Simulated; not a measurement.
# Run report: V₃MoB, single-point calculation

V₃MoB (R-3m, 5 atoms in the cell), computed with DFT PBE, scalar-relativistic, plane waves, PAW, no spin polarisation.

The structure was made by swapping elements on the sites of another compound; it need not be a known phase. It belongs to a series of runs on one base structure; here: the structure that the rattled cubic perovskite type (Pm-3m, No. 221) fell into. Figures and captions count atoms from 1; the log counts them from 0 in places.

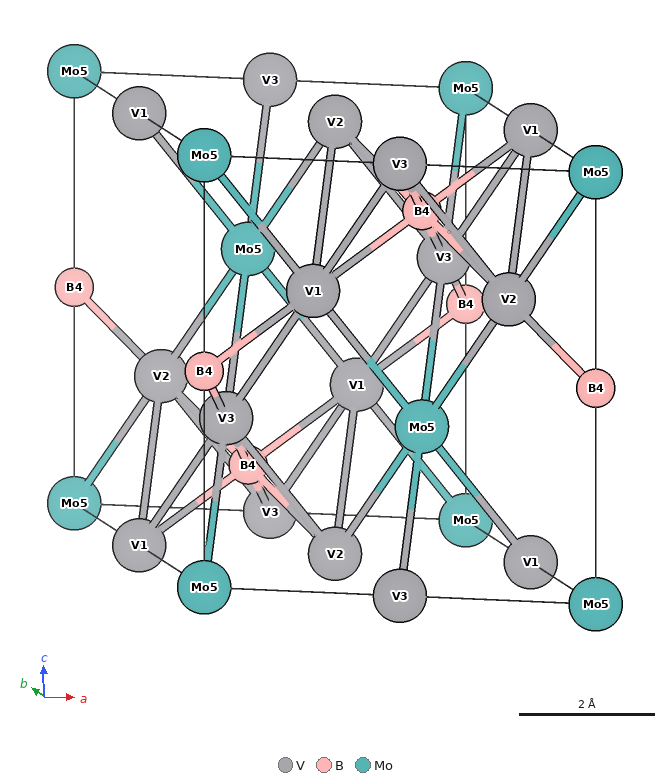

The structure as given in the input (ball-and-stick view of the cell 3 times as large as that of the calculation, set on its symmetry axes, seen slightly off an axis; atoms are numbered from 1 in the order of the input). An atom can appear more than once, as a periodic image.

## Input
```yaml
crystal:
  lattice:
    - [2.9576338897, 1.7075907224, 2.1912285335]
    - [-2.9576338897, 1.7075907224, 2.1912285335]
    - [0.0, -3.4151814447, 2.1912285335]
  atoms:
    - { symbol: V, position: [0.0, 0.5, 0.5] }
    - { symbol: V, position: [0.5, 0.0, 0.5] }
    - { symbol: V, position: [0.5, 0.5, 0.0] }
    - { symbol: B, position: [0.5, 0.5, 0.5] }
    - { symbol: Mo, position: [0.0, 0.0, 0.0] }
basis:
  ecutwfc: 420
kpoints:
  mp_grid: { grid: [6, 6, 6] }
hamiltonian:
  xc: pbe
scf:
  occupations: { method: gaussian, width: 0.1 }
  lower_state_search: "off"
output:
  forces: true
  stress: true
  eigenvalues: true
```

Run on 1 thread of Arm Neoverse V2, 24 GiB of memory available, shared host.

Command:
```bash
dft run input.yaml --threads 1 --pin off --max-ram 2560MiB --backend cpu --events-out ev --progress --plain --runs-dir out
```

## The program's output
```
Engine: dft, aarch64-unknown-linux-gnu
Pseudopotentials: kind: paw
Pseudopotential: V, paw, valence charge 13, recommended cutoff 420 eV (normal), V.paw
Pseudopotential: B, paw, valence charge 3, recommended cutoff 420 eV (normal), B.paw
Pseudopotential: Mo, paw, valence charge 14, recommended cutoff 420 eV (normal), Mo.paw
Functional definition: PBE
  parameter kappa = 0.804
  parameter beta = 0.06672455060314922
  exchange = pbe_x(kappa = kappa, mu = beta*pi^2/3)
  correlation = pbe_c(beta = beta)
Crystal: 5 atoms, lattice volume = 66.400 Å³
Basis set: ecut = 420 eV, 1279 PW (Γ), exchange–correlation on 60×60×60 points (8 copies of the dense FFT grid, shifted against one another)
Bands: 34, of which v1, the nominal top of the filled ones, is band 28 counted from 1 (27 counted from 0)
Symmetry: 12 space group operations
Space group: R-3m (ITA 166), of the structure as read, at distance tolerance 4.0e-5 Å
k-points: 32 of 216
Non-local potential: V, projectors of the file, l = 0: 3, l = 1: 2, l = 2: 3, l = 3: 1
Non-local potential: B, projectors of the file, l = 0: 2, l = 1: 2, l = 2: 1
Non-local potential: Mo, projectors of the file, l = 0: 3, l = 1: 2, l = 2: 2, l = 3: 1
PAW form: soft (Blöchl's): semilocal exchange-correlation on the pseudo side does not see the compensation charge
PAW one-centre angular grid: V, 590 points (default); XC on 64 Gauss nodes
PAW one-centre angular grid: B, 110 points (default); XC on 64 Gauss nodes
PAW one-centre angular grid: Mo, 590 points (default); XC on 64 Gauss nodes
Initial density: superposition of atomic densities (neutral atoms: chi_scale 0, normalization atom), corrected by the library's trained network
Initial wavefunctions: pseudopotential atomic-orbital guess
Functional: x = pbe(κ = 0.804, μ = 0.2195149727645171), c = pbe(β = 0.06672455060314922)
SCF iter   1: F=—  HF=-13848.533109 eV  |F-HF|=—  |Δ(HF+E_count)|=         —  Δρ=8.97e-3  dr2=2.34e-2  ethr=1.77e-3  ⟨swp⟩=4.2  Hψ=3673  notcnv=0
preconditioner: auto → Kerker (q_TF=auto, 2.652 Å⁻¹)  [metal: Δε(μ)=0.008 eV  Ē_g=3.535 eV  σ=0.100 eV  W_gap=0.05  n_scr=24 (ndim 8)  ℏωp=22.3 eV  f_vac=0.000  D(μ)=4.49/eV (n_scr^D=44)]
SCF iter   2: F=—  HF=-13848.528700 eV  |F-HF|=—  |Δ(HF+E_count)|=   4.41e-3  Δρ=4.50e-3  dr2=6.02e-3  ethr=4.18e-5  ⟨swp⟩=1.1  Hψ=1352  notcnv=0
SCF iter   3: F=—  HF=-13848.527855 eV  |F-HF|=—  |Δ(HF+E_count)|=   8.46e-4  Δρ=8.05e-4  dr2=2.57e-4  ethr=1.07e-5  ⟨swp⟩=2.5  Hψ=1562  notcnv=0
SCF iter   4: F=—  HF=-13848.527843 eV  |F-HF|=—  |Δ(HF+E_count)|=   1.16e-5  Δρ=1.43e-4  dr2=1.16e-5  ethr=4.59e-7  ⟨swp⟩=2.0  Hψ=1360  notcnv=0
SCF iter   5: F=—  HF=-13848.527771 eV  |F-HF|=—  |Δ(HF+E_count)|=   7.19e-5  Δρ=6.63e-5  dr2=2.80e-6  ethr=2.08e-8  ⟨swp⟩=2.8  Hψ=1923  notcnv=0
SCF iter   6: F=—  HF=-13848.527771 eV  |F-HF|=—  |Δ(HF+E_count)|=   4.47e-7  Δρ=1.37e-5  dr2=1.26e-7  ethr=5.00e-9  ⟨swp⟩=2.0  Hψ=1412  notcnv=0
SCF iter   7: F=-13848.527771 eV  HF=-13848.527771 eV  |F-HF|=6.73e-9  |Δ(HF+E_count)|=   5.57e-9  Δρ=4.86e-6  dr2=1.26e-8  ethr=1.79e-10  ⟨swp⟩=6.2  Hψ=3452  notcnv=0
SCF 1 converged in 7 iterations: F = -13848.527771 eV  dr2 = 1.26e-8
  greatest PAW one-centre occupation: 1.000 electrons in one spin orbital (limit 2), on the V atom at site 2 (counted from 0), in its partial waves of l = 0
```

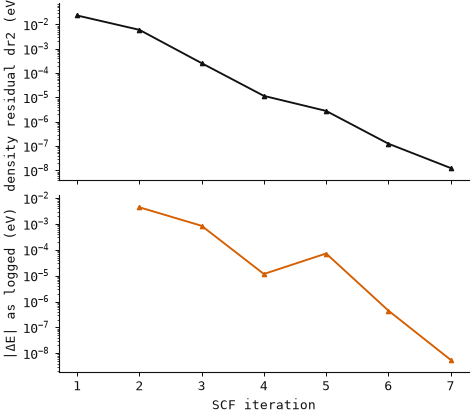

Convergence of the self-consistent field: density residual dr2 and size of the energy change against the SCF iteration. The residual falls at every step.

```
SCF converged after 7 iterations
Free energy (F): -13848.527771 eV
Harris-Foulkes:  -13848.527771 eV  (|F-HF|=6.73e-9)
Internal energy: -13848.504580 eV  (E = F + TS)
E sigma→0 (E₀):  -13848.516175 eV
Entropy (-TS):   -0.023190 eV (-4.638 meV/atom)
Fermi energy:    15.713576 eV
--- Per-component energies (eV) ---
  E_band       = -569.572552
  E_kinetic    = 1495.574770
  E_local      = -3836.770666  (includes V_loc(G=0)·N_el)
  E_nonlocal   = 14.801533
  E_hartree    = 1627.449997
  E_xc         = -606.499258
  E_vxc        = -762.534557  (∫ρ·V_xc dr)
  E_paw        = -6615.587823  (= ΣΔE_a)
  E_vpaw       = -735.549461  (= ΣTr[D̂ρ^β])
  E_aug_tail   = 0.000832  (compensation charges beyond the density's cutoff)
  E_ewald      = -5927.473966
  E_smearing   = -0.023190  (= −TS)
  E_closure    = 0.000000  (closes the sum)
  Σ components = -13848.527771   (vs F -13848.527771, Δ=0.00e0)
--- Forces (eV/Å), atoms counted from 1 ---
  atom   1  V     -0.00000000    -0.00000000    -0.00000000
  atom   2  V     -0.00000000    -0.00000000     0.00000000
  atom   3  V     -0.00000000     0.00000000     0.00000000
  atom   4  B     -0.00000000     0.00000000     0.00000000
  atom   5  Mo    -0.00000000     0.00000000     0.00000000
  max |Σ_I F_I| component: 2.97e-29 eV/Å
--- Stress (GPa, compression-positive) ---
       -0.005127       0.000000       0.000000
        0.000000      -0.005127       0.000000
        0.000000       0.000000       0.025600
  P = ⅓ Tr σ = 0.0051 GPa (0.051 kbar)
--- Band table (eV; the first three rows and the last of 32) ---
  k-point 0: bands = ["-48.2446", "-48.1549", "-48.1549", "-44.9187", "-22.2504", "-22.2255", "-22.2255", "-22.0565", "-22.0565", "-22.0562", "-21.8794", "-21.8794", "-21.7738", "-18.9554", "-18.9438", "-18.9438", "6.7746", "11.1366", "12.3132", "12.3132", "12.9939", "13.1531", "13.1531", "15.2987", "15.2987", "15.4248", "15.6785", "15.6785", "16.4340", "17.1884", "17.1884", "18.1545", "18.2808", "18.2808"]
  k-point 1: bands = ["-48.2392", "-48.1602", "-48.1549", "-44.9189", "-22.2361", "-22.2114", "-22.1997", "-22.0656", "-22.0568", "-22.0534", "-21.8954", "-21.8892", "-21.7906", "-18.9642", "-18.9479", "-18.9474", "7.0090", "11.2967", "12.4636", "12.4937", "13.0403", "13.2482", "13.2688", "14.6903", "15.1464", "15.2487", "15.4301", "15.6035", "16.4204", "17.1726", "17.2276", "18.0032", "18.1603", "18.1908"]
  k-point 2: bands = ["-48.2252", "-48.1739", "-48.1548", "-44.9194", "-22.2004", "-22.1792", "-22.1312", "-22.0911", "-22.0566", "-22.0450", "-21.9348", "-21.9303", "-21.8191", "-18.9848", "-18.9547", "-18.9534", "7.6020", "11.3222", "12.8707", "12.8974", "13.1150", "13.4945", "13.6368", "13.7765", "14.8413", "14.9639", "15.1424", "15.8031", "16.4545", "16.7377", "17.2585", "17.2850", "17.4046", "17.5232"]
  k-point 31: bands = ["-48.1945", "-48.1945", "-48.1638", "-44.9189", "-22.3440", "-22.2248", "-22.2184", "-22.2184", "-21.9810", "-21.9810", "-21.8930", "-21.7892", "-21.7892", "-18.9579", "-18.9471", "-18.9471", "10.7044", "10.7841", "10.8614", "10.8614", "13.0253", "13.8874", "13.8874", "14.8285", "15.1835", "15.1835", "15.5180", "16.1932", "16.1932", "16.3481", "16.3481", "17.1479", "17.9529", "17.9529"]
```

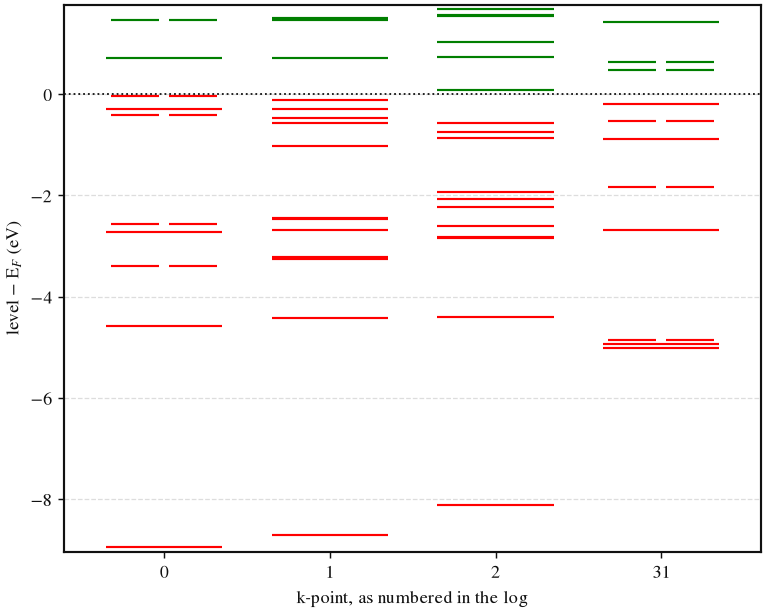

Kohn–Sham levels near the Fermi level (dotted) at the few k-points that the log prints; levels within 0.02 eV of each other stand side by side. The system is metallic on the full mesh.

## Summary

| quantity | value |
| --- | --- |
| outcome | converged |
| space group (tolerance 0.01 Å) | R-3m (166) |
| electrons treated | 56 |
| free energy | −13848.5278 eV |
| Fermi energy | 15.714 eV |
| gap on the k-point mesh | none (metallic) |
| pressure | 0.01 GPa |
| largest force (length of the vector) | under 0.001 eV/Å |
| wall time | 3.4 s |
| peak memory | 0.36 GiB |

## Notes

The run has no spin polarisation, so a magnetic state may lie lower.
